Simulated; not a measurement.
# What relaxation does to Na₂Ca₂Mg₆Al₆Fe₂Si₁₅O₅₀ glass

A Na₂Ca₂Mg₆Al₆Fe₂Si₁₅O₅₀ glass at 2.81 g/cm³. The cell comes from a melt at 3000 K, run with Guillot and Sator's pair potential (2007) with the boron terms of Wang and co-workers (2018) and cooled to 300 K at 10 K/ps. After that the atoms were relaxed with PBE in the fixed cell. At this density PBE finds a pressure of 2.4 GPa: the cell would rather grow. The plots compare the cell that the potential left with the relaxed one, as smoothed shares.

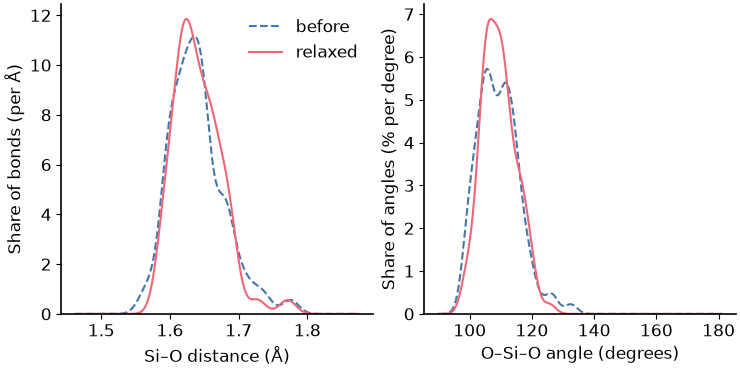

The mean Si–O bond stays at 1.64 Å, and its spread from 0.040 to 0.035 Å. The O–Si–O angles average 109.3° before and 109.4° after, with standard deviations of 6.6° and 5.4°. The relaxation frees 86 meV per atom; the start was a snapshot at 300 K, so about 39 meV of it is heat, and part of the first spread is thermal motion. No Si atom changes its number of O neighbours.

Values given without a source come from calculations.

Wall times of the underlying runs (PBE, spin-polarised, Na2Ca2Mg6Al6Fe2Si15O50, 83 atoms, k-mesh 1×1×1, cutoff 420 eV), all on 4 threads of Intel Xeon 6975P-C (Granite Rapids), shared host:

| run | wall time |
| --- | --- |
| SCF and DOS | 44 s |
| relaxation of atoms | 4.6 min |
